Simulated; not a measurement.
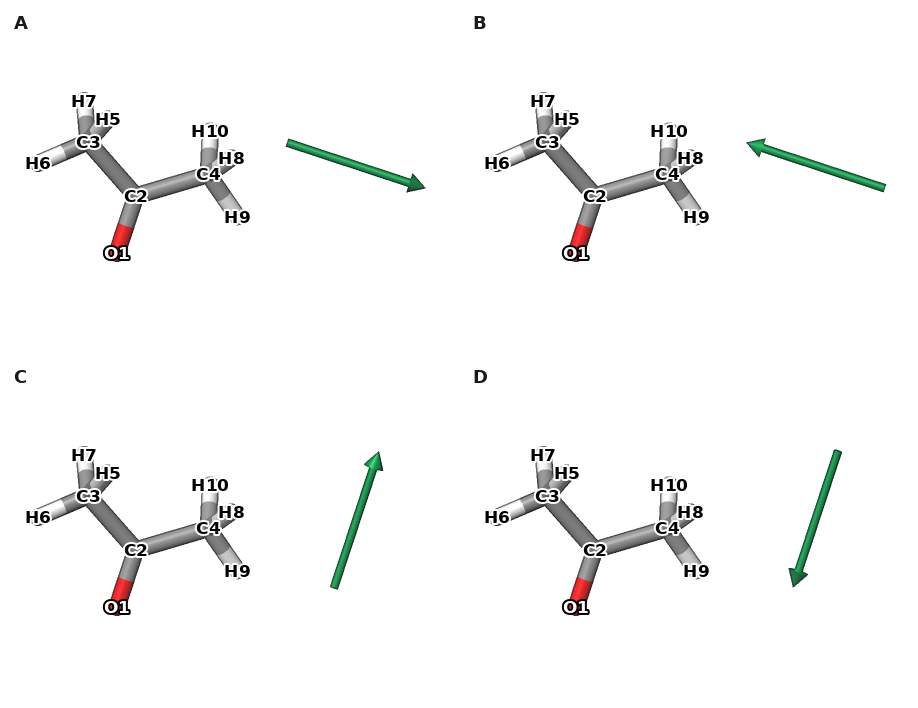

The same molecule four times, each with an arrow. Computed geometry: PBE0-D4/def2-TZVP optimisation. Properties computed with RKS PBE0-D4/def2-TZVP.

Which arrow points along the dipole moment, from the negative to the positive end?

Answer. C. The dipole moment is 3.00 D; it points from the side of O1 to the side of H5, H7, H8, H10 (the outermost atoms at the two ends).

The PBE0-D4/def2-TZVP vibrational analysis behind this (10 atoms in its input) took 75 s of wall time on one NVIDIA H100 GPU, with 4 threads of AMD EPYC 7R13. The host and GPU were shared with other jobs. The program was a development build.
